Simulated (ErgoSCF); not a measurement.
**SnF2 (SMILES [F][Sn][F]): levels of theory compared**

Aim: a comparison of 3 runs (HF/STO-3G, HF/3-21G, BP86/STO-3G) of SnF2. 

The results are computed with ErgoSCF 3.8.

3 further runs of the same task are left out: 2 that didn't finish, 1 set aside as unsound or not needed.

## 1. Starting point

SnF2 has 3 atoms, charge 0, and is taken as a singlet. As SMILES, `[F][Sn][F]`. Geometry: a GFN2-xTB relaxation, a rough one for these elements and not checked as a minimum.

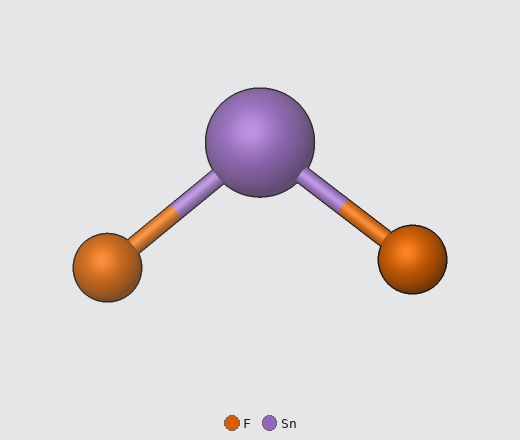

Viewed from a chosen angle; fluorine orange, tin purple.

## 2. The energy at HF/STO-3G (run 1)

molecule.xyz

```xyz
3
F2Sn
F     -1.442920     0.407000    -0.754420
Sn     0.332090     0.752970     0.266900
F      1.110840    -1.159970     0.487530
```

job.ego

```
# F2Sn, HF
set_nthreads("env")
molecule "molecule.xyz"
scf.output_mulliken_pop = 1
scf.max_number_of_iterations = 120
tmpdir = "."
scf.use_diagonalization = 1
basis = "STO-3G"
run "HF"
```

The basis set STO-3G is read from a file made from the Basis Set Exchange's data (not shown).

Run with:

```console
ergo < job.ego
```

What it wrote:

```text
[...]
INSC SCF_general constructor, number of basis functions: 37
[...]
INSC Energy   1 =      -6439.58482233945
[...]
INDE E_LUMO =          0.15578576629
[...]
INSC Energy  12 =      -6159.31008668251  ( diff      0.000000000016371 )
[...]
RESC CONVERGED after  12 iterations.
RESC FINAL ENERGY:      -6159.31008668251
[...]
INSC SCF: dipole_moment_x [atomic units] =       0.16901984
INSC SCF: dipole_moment_y [atomic units] =       0.38365444
INSC SCF: dipole_moment_z [atomic units] =       0.13588687
[...]
```

It took 4.2 s on 1 thread of Arm Neoverse V2, shared host; peak memory 0.26 GiB.

## 3. The energy at HF/3-21G (run 2)

run.inp

```
set_nthreads(1)
molecule_inline Angstrom
F  -1.442920 0.407000 -0.754420
Sn 0.332090 0.752970 0.266900
F  1.110840 -1.159970 0.487530
EOF
scf.max_number_of_iterations = 120
tmpdir = "."
basis = "3-21G"
scf.output_mulliken_pop = 1
scf.use_diagonalization = 1
spin_polarization = 0
run "HF"
```

The basis set 3-21G is read from a file made from the Basis Set Exchange's data (not shown).

Run with:

```console
ergo run.inp
```

What it wrote:

```text
[...]
INSC SCF_general constructor, number of basis functions: 49
[...]
INSC Energy   1 =      -5189.80246066150
[...]
INDE E_LUMO =         -0.00834772129
[...]
INSC Energy  18 =      -6194.13537410023  ( diff      0.000000000015461 )
[...]
RESC CONVERGED after  18 iterations.
RESC FINAL ENERGY:      -6194.13537410023
[...]
INSC SCF: dipole_moment_x [atomic units] =       0.57008874
INSC SCF: dipole_moment_y [atomic units] =       1.29323072
INSC SCF: dipole_moment_z [atomic units] =       0.45824593
[...]
```

Run time: 7.2 s. Hardware: 1 thread of Arm Neoverse V2, shared host; peak memory 0.26 GiB.

## 4. A single-point energy at BP86/STO-3G (run 3)

mol.xyz

```xyz
3
F2Sn
F     -1.442920     0.407000    -0.754420
Sn     0.332090     0.752970     0.266900
F      1.110840    -1.159970     0.487530
```

run.inp

```
set_nthreads(1)
molecule "mol.xyz"
scf.output_mulliken_pop = 1
basis = "STO-3G"
XC.angint = 41
scf.max_number_of_iterations = 120
XC.sparse_mode = 0
tmpdir = "."
scf.use_diagonalization = 1
XC.radint = 1e-11
run "BP86"
```

The basis set STO-3G is read from a file made from the Basis Set Exchange's data (not shown).

Run with:

```console
ergo run.inp
```

What it wrote:

```text
[...]
INDF Weighted mixed functional:
[...]
INSC Energy   1 =      -6430.08364316469
[...]
INDE E_LUMO =          0.01875248752
[...]
INSC Energy  33 =      -6162.49405751512  ( diff      0.000000000007276 )
[...]
RESC CONVERGED after  33 iterations.
RESC FINAL ENERGY:      -6162.49405751512
[...]
INSC SCF: dipole_moment_x [atomic units] =      -0.00703992
INSC SCF: dipole_moment_y [atomic units] =      -0.01547353
INSC SCF: dipole_moment_z [atomic units] =      -0.00560410
[...]
```

It took 8.4 s on 1 thread of Arm Neoverse V2, shared host; peak memory 0.26 GiB.

## 5. All runs side by side

```tsv
run	level	integration grid	radint	energy (Eh)	dipole moment (D)	wall time
1	HF/STO-3G	–	–	-6159.310087	1.12	4.2 s
2	HF/3-21G	–	–	-6194.135374	3.78	7.2 s
3	BP86/STO-3G	Turbo	1e-11	-6162.494058	0.05	8.4 s
```

## 6. What came out

```
            quantity           value
 run 3: total energy  -6162.49406 Eh
run 3: dipole moment          0.05 D
```

**Reading.** The dipole moment (its size) runs from 0.05 D (BP86/STO-3G) to 3.78 D (HF/3-21G). The two ends differ in method and basis. The two dipoles point in opposite directions. In runs 1, 3 the basis is minimal, so the values are rough. In runs 1, 2, 3 relativity is left out where basis or elements ask for it. All runs together took 20 s, the longest 8.4 s.
